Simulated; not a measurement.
# How the atoms sit in Si₃Ge₅

Si₃Ge₅ in the orthorhombic space group Cmm2, a = 7.880 Å, b = 7.886 Å and c = 5.573 Å. This is the relaxed structure, by PBEsol.

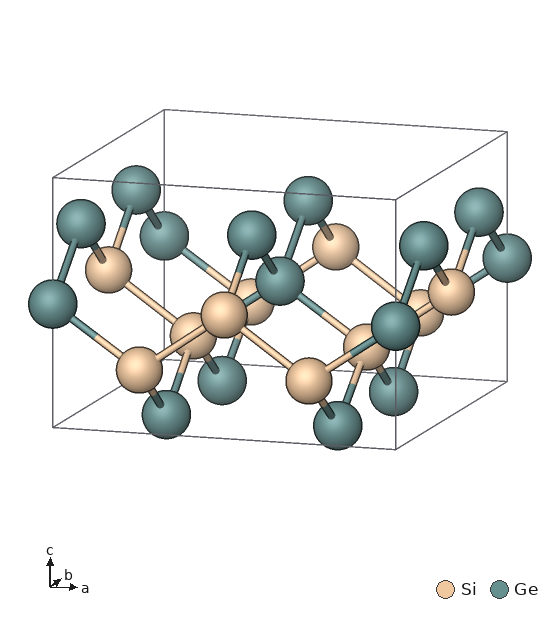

Thin lines mark the conventional cell.

Of the 6 Si atoms in the cell, 2 have two Ge and two Si neighbours, 2.37–2.40 Å away, at the corners of a tetrahedron. The other 4 have three Ge and one Si neighbours, 2.37–2.40 Å away, at the corners of a tetrahedron. Of the 10 Ge atoms in the cell, 6 have two Ge and two Si neighbours, 2.40–2.44 Å away, at the corners of a tetrahedron. The other 4 have three Ge and one Si neighbours, 2.40–2.44 Å away, at the corners of a tetrahedron. The bonds link all atoms into one three-dimensional net.

The conventional cell holds 2 formula units in 346.3 Å³, which makes a density of 4.29 g/cm³. The structure was constructed for the calculation and doesn't come from an experiment.

Cost of the run (cell relaxation, PBEsol, Si3Ge5, 8 atoms, k-mesh 6×6×6, cutoff 420 eV): 21 s of wall time on 8 threads of Arm Neoverse V2, shared host.
